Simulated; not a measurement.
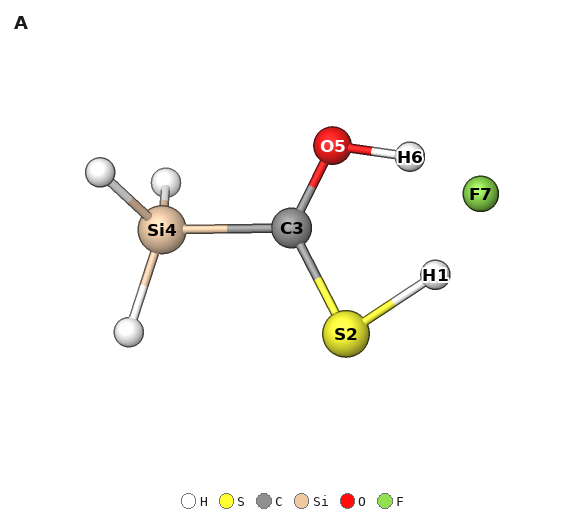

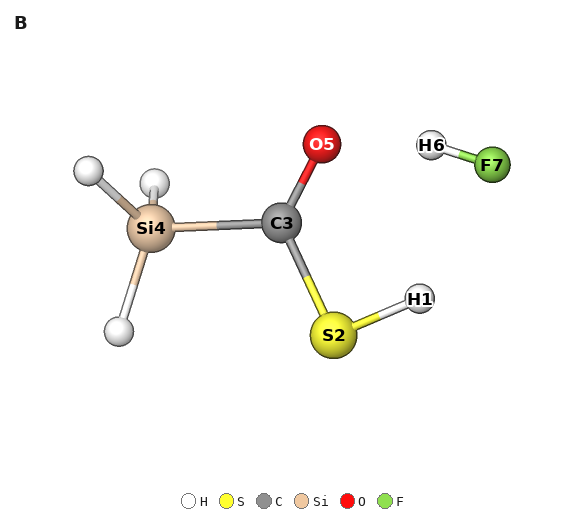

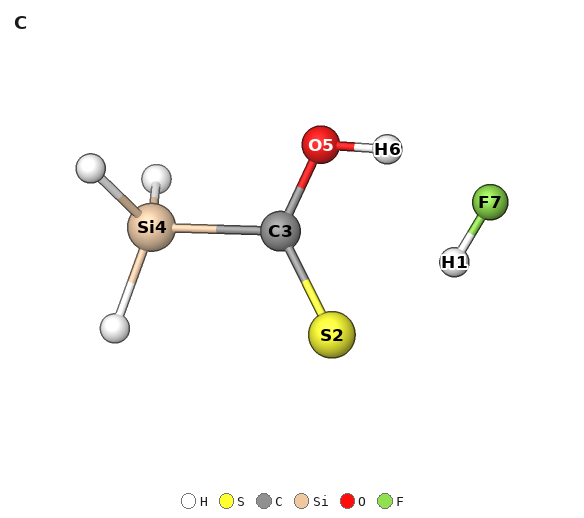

Three stationary points along one reaction path, in mixed order. Sticks follow a distance rule, so a partial bond may show as a full stick or not at all. Charge 0, singlet. Geometries: PBE0-D4/def2-TZVP; all other levels are single points on them, and energies count from the start as drawn. Program: an electronic-structure code. In CBS estimates cores are frozen, and CCSD(T) − MP2 is taken in the smaller basis.

Which panel shows the transition state?

A.

Which bonds form and which break from B to C?

Formed: H1–F7, O5–H6; broken: H1–S2, H6–F7. At the saddle point H1···F7 is 1.28 Å, O5···H6 is 1.16 Å, H1···S2 is 1.53 Å, H6···F7 is 1.19 Å.

Give the electronic barrier and the reaction energy from B to C in kcal/mol (no zero-point energy) with CCSD(T)/CBS (MP2 limit from def2-TZVPP and def2-QZVPP plus CCSD(T) − MP2); BLYP-D4/def2-TZVPP; r2SCAN0-D4/def2-TZVPP; CAM-B3LYP-D4/def2-TZVPP; RHF/STO-3G.

```csv
level,barrier,reaction energy
CCSD(T)/CBS (MP2 limit from def2-TZVPP and def2-QZVPP plus CCSD(T) − MP2),12.6,+0.1
BLYP-D4/def2-TZVPP,8.6,+1.5
r2SCAN0-D4/def2-TZVPP,9.4,−0.4
CAM-B3LYP-D4/def2-TZVPP,10.4,+0.6
RHF/STO-3G,17.8,+8.5
```

Run times: 12 of the runs behind this (inputs of 10 atoms) needed 0.15 to 5.5 s of wall time each (median 2.9 s), on 4 threads of Arm Neoverse V1. For example: BLYP-D4/def2-TZVPP (3 runs), 2.1 to 2.4 s each; CAM-B3LYP-D4/def2-TZVPP (3 runs), 3.4 to 3.5 s each; r2SCAN0-D4/def2-TZVPP (3 runs), 5 to 5.5 s each. Each time covers all that its run computed. The hosts were shared, and the program was a development build.
